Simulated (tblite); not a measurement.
# IPEA1-xTB run of C4H4F (SMILES C=C1C[C]1F)

What is the vertical ionisation energy of C4H4F at IPEA1-xTB? Input form: an ASE script.

The results are computed with tblite 0.8.0.

7 further runs of the same task are left out: 2 that didn't finish, 5 set aside as unsound or not needed.

### Step 1. The system as given

C4H4F has 9 atoms, charge 0, and is taken as a doublet. As SMILES, `C=C1C[C]1F`. The shape is that of a GFN2-xTB optimisation.

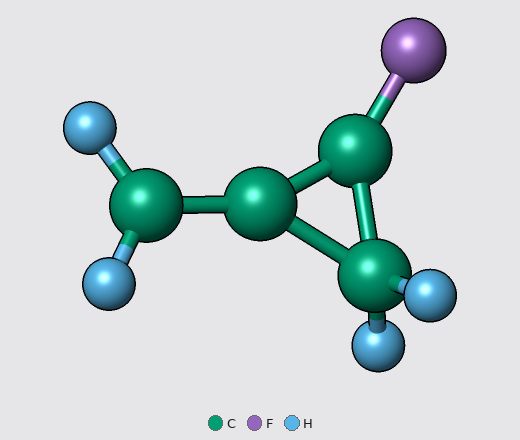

Viewed from a chosen angle; carbon teal, fluorine purple, hydrogen blue.

### Step 2. A single-point energy at IPEA1-xTB

The input, input.xyz:

```xyz
9

C     -1.476440     0.509640    -0.386210
C     -0.214720     0.109230    -0.178030
C      0.758040    -0.547440     0.790200
C      1.062650    -0.105950    -0.577610
F      2.072390     0.275080    -1.346890
H     -1.775050     0.934810    -1.328120
H     -2.220320     0.417720     0.384090
H      0.670650    -1.609710     0.997590
H      1.122800     0.016600     1.644980
```

The input, script.py:

```python
import json
import numpy as np
from ase.io import read
from tblite.ase import TBLite
from ase.units import Hartree
from ase.units import Debye

mol = read("input.xyz")
start = mol.get_positions()

mol.calc = TBLite(method="IPEA1-xTB", multiplicity=2, verbosity=0)
print(f"Energy: {mol.get_potential_energy() / Hartree:.6f} Eh")
print(f"Dipole: {np.linalg.norm(mol.get_dipole_moment()) / Debye:.4f} D")
for a, q in zip(mol, mol.get_charges()):
    print(f"{a.symbol}{a.index + 1} {q:+.4f}")
json.dump(dict(energy=mol.get_potential_energy(), forces=mol.get_forces().tolist(), dipole=mol.get_dipole_moment().tolist(), charges=mol.get_charges().tolist(),
               symbols=mol.get_chemical_symbols(), start=start.tolist(), final=mol.positions.tolist()), open("results.json", "w"))
```

The run is started by

```console
$ python script.py
```

The log of the run:

```text
Energy: -17.092546 Eh
Dipole: 1.9745 D
C1 -0.0666
C2 -0.0028
C3 -0.0445
C4 +0.0939
F5 -0.1380
H6 +0.0405
H7 +0.0431
H8 +0.0347
H9 +0.0396
```

It took 0.88 s on 1 thread of Arm Neoverse N1, shared host.

### Step 3. The singlet cation at the same level

The input, molecule.xyz:

```xyz
9

C     -1.476440     0.509640    -0.386210
C     -0.214720     0.109230    -0.178030
C      0.758040    -0.547440     0.790200
C      1.062650    -0.105950    -0.577610
F      2.072390     0.275080    -1.346890
H     -1.775050     0.934810    -1.328120
H     -2.220320     0.417720     0.384090
H      0.670650    -1.609710     0.997590
H      1.122800     0.016600     1.644980
```

The input, calc.py:

```python
import json
import numpy as np
from ase.io import read
from tblite.ase import TBLite
from ase.units import Hartree
from ase.units import Debye

system = read("molecule.xyz")
start = system.get_positions()

system.calc = TBLite(method="IPEA1-xTB", charge=1, verbosity=0)
print(f"E: {system.get_potential_energy() / Hartree:.6f} Eh")
print(f"Dipole: {np.linalg.norm(system.get_dipole_moment()) / Debye:.4f} D")
for a, q in zip(system, system.get_charges()):
    print(f"{a.symbol}{a.index + 1} {q:+.4f}")
json.dump(dict(energy=system.get_potential_energy(), forces=system.get_forces().tolist(), dipole=system.get_dipole_moment().tolist(), charges=system.get_charges().tolist(),
               symbols=system.get_chemical_symbols(), start=start.tolist(), final=system.positions.tolist()), open("results.json", "w"))
```

The run is started by

```console
$ python calc.py
```

The log of the run:

```text
E: -16.642745 Eh
Dipole: 0.7825 D
C1 +0.0716
C2 +0.0702
C3 +0.0070
C4 +0.2520
F5 +0.0224
H6 +0.1449
H7 +0.1449
H8 +0.1445
H9 +0.1426
```

Run time: 0.86 s. Hardware: 1 thread of Arm Neoverse N1, shared host.

### Step 4. What came out

At IPEA1-xTB:

| quantity | value |
| --- | --- |
| doublet C4H4F: total energy | -17.09255 Eh |
| doublet C4H4F: dipole moment | 1.97 D |
| doublet C4H4F: largest force on an atom | 0.648 eV/Å |
| singlet cation: total energy | -16.64275 Eh |
| singlet cation: largest force on an atom | 3.866 eV/Å |
| vertical ionisation energy (to the singlet cation) | 12.240 eV |

The vertical ionisation energy comes to 12.24 eV (1181 kJ/mol). The largest force (doublet C4H4F) is 0.65 eV/Å: the shape isn't a stationary point for this species at this level. Only the singlet of the ionised species was computed; a triplet could lie lower. xTB total energies overstate such differences by several eV unless an empirical shift is taken off; none is applied here. Mulliken charges (singlet cation) run from +0.01 on C3 to +0.25 on C4.
